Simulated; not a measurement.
## Electronic structure of C3H9ClSi3 in real space

Input file:

```
crystal:
  periodic: [false, false, false]
  atoms:
    - {symbol: C, position_ang: [-2.015200, -2.214408, 0.003911]}
    - {symbol: C, position_ang: [-1.751113, -0.915674, 0.213368]}
    - {symbol: C, position_ang: [-1.704259, 0.183155, -0.840756]}
    - {symbol: Cl, position_ang: [0.214076, -1.347110, 2.905808]}
    - {symbol: Si, position_ang: [-0.038682, 0.994244, -0.261862]}
    - {symbol: Si, position_ang: [0.169148, 3.318801, -0.468585]}
    - {symbol: Si, position_ang: [-0.862513, -0.083869, 1.656230]}
    - {symbol: H, position_ang: [-1.910843, -2.950533, 0.808264]}
    - {symbol: H, position_ang: [-2.327259, -2.589982, -0.979413]}
    - {symbol: H, position_ang: [-2.519355, 0.916710, -0.691480]}
    - {symbol: H, position_ang: [-1.761026, -0.179834, -1.881026]}
    - {symbol: H, position_ang: [1.121291, 0.249380, -0.842854]}
    - {symbol: H, position_ang: [1.381163, 3.796462, 0.263952]}
    - {symbol: H, position_ang: [0.276589, 3.738143, -1.900490]}
    - {symbol: H, position_ang: [-1.041302, 3.963740, 0.127171]}
    - {symbol: H, position_ang: [-1.744063, 0.750507, 2.527508]}
basis:
  gaussian:
    orbitals: def2-SVPD
hamiltonian:
  xc: pbe0
output: {forces: true, orbitals: {seedname: orbitals}}
```

Command:

```sh
dft run input.yaml --threads 4 --pin off --max-ram 7830MiB --events-out events.jsonl --progress --plain --runs-dir runs
```

Geometry: r2SCAN-D4/def2-SVP.

Computed with an electronic-structure code, isolated molecule in a Gaussian basis; Kohn-Sham density functional theory, functional PBE0.

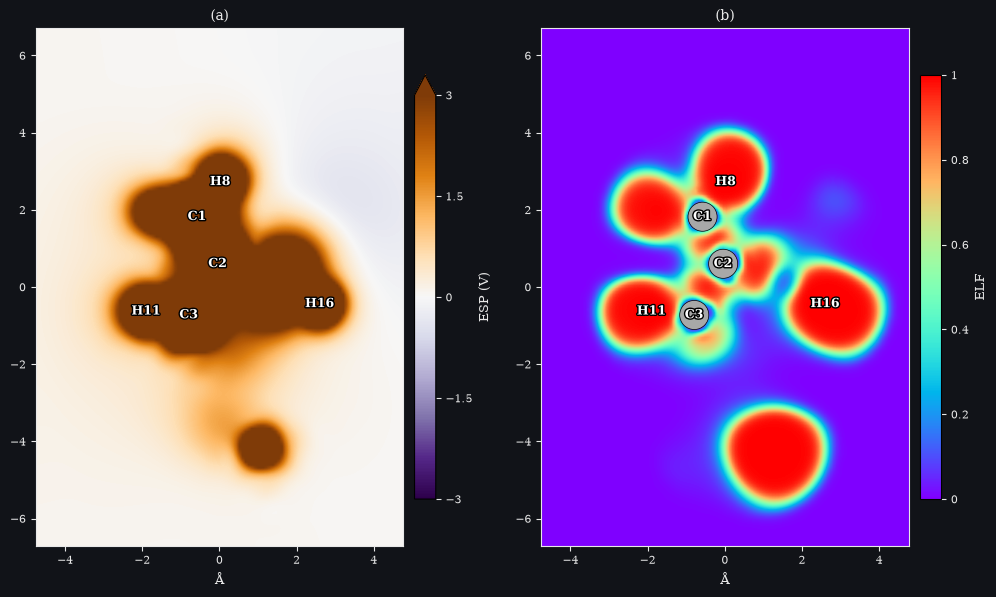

Figure 1. (a) molecular electrostatic potential; (b) ELF on the plane of atoms C2, C3 and H11. Grey discs cover the atomic cores in the ELF map.

Describe what can be read from this map.

- The section cuts through C and H sites.
- C–C (1.34 Å): the ELF peaks at about 0.90 between the atoms (a short, multiple covalent bond).
- C–H (1.10 Å): the ELF climbs to about 1 towards the hydrogen, as it does in any bond to H; a covalent bond by its length.
- C–C (1.52 Å): the ELF peaks at about 0.95 between the atoms (localised, covalent bonding).
- In this plane, outside the dense part of the molecule, the potential is most negative (−0.4 V) near Cl4, which lies off the plane.

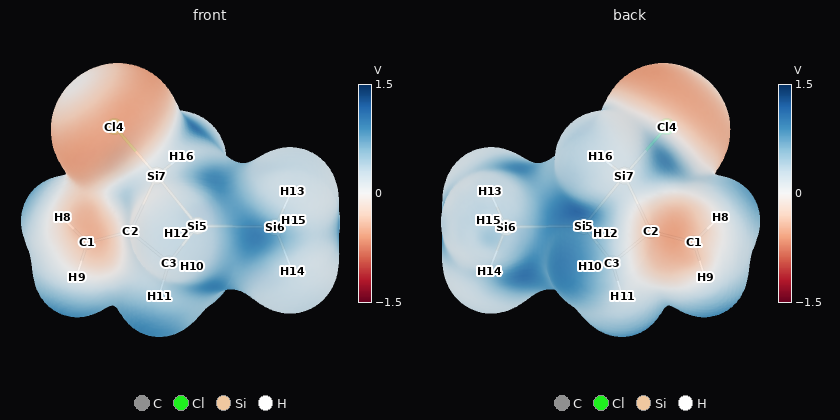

Figure 2. The molecular electrostatic potential painted on the density surface at 0.002 e/bohr³, seen from the front and from behind; the colour scale runs from red (negative) to blue (positive).

Where is the surface potential most negative and most positive?

The most negative region (about −0.6 V) lies over C1, C2 and Cl4, the most positive (about +1.1 V) over Si5, Si6 and Si7.

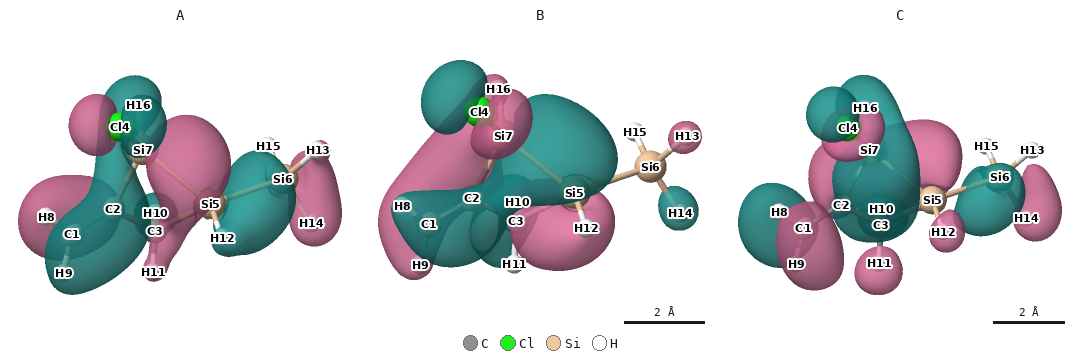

Figure 3. Three frontier orbitals at ±0.06 Å⁻³ᐟ² (teal and pink are the two phases), in no order.

Order the three orbitals by energy and name them.

B is the HOMO−1 (−7.74 eV). Its weight (Hirshfeld) is mainly on Si5 (about 20 %), Si7 (about 15 %), C2 (about 15 %), C1 (about 15 %), C3 (about 15 %) and Cl4 (about 10 %). A is the HOMO (−7.29 eV). Its weight (Hirshfeld) is mainly on C1 (about 20 %), Si5 (about 20 %), C2 (about 15 %), Si7 (about 15 %) and Si6 (about 10 %). C is the LUMO (−1.19 eV). It lies mainly on Si7 (about 20 %), C1 (about 20 %), C2 (about 15 %), Si5 (about 15 %), Si6 (about 10 %) and Cl4 (about 10 %).

What is the HOMO–LUMO gap?

6.10 eV between the orbital energies.

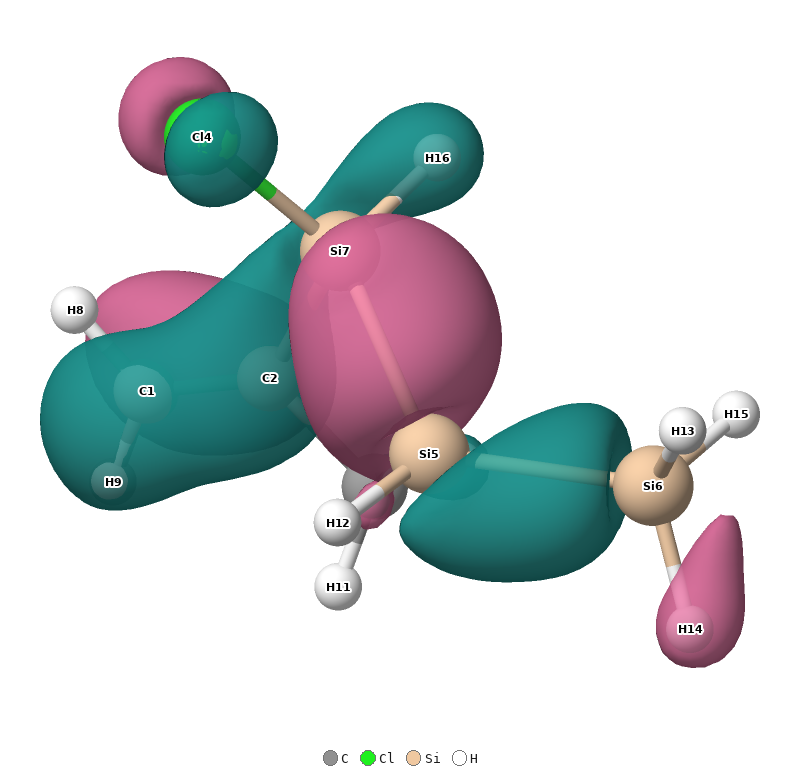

Figure 4. The HOMO at ±0.1 Å⁻³ᐟ² (teal and pink are the two phases), seen at a tilt.

What is the character of this orbital?

Its weight (Hirshfeld) is mainly on C1 (about 20 %), Si5 (about 20 %), C2 (about 15 %), Si7 (about 15 %) and Si6 (about 10 %). Its energy is −7.29 eV.

Time and hardware: the run behind this (16 atoms in its input) needed 9.9 s on 4 threads of Arm Neoverse V1. The host was shared, and the program was a development build.
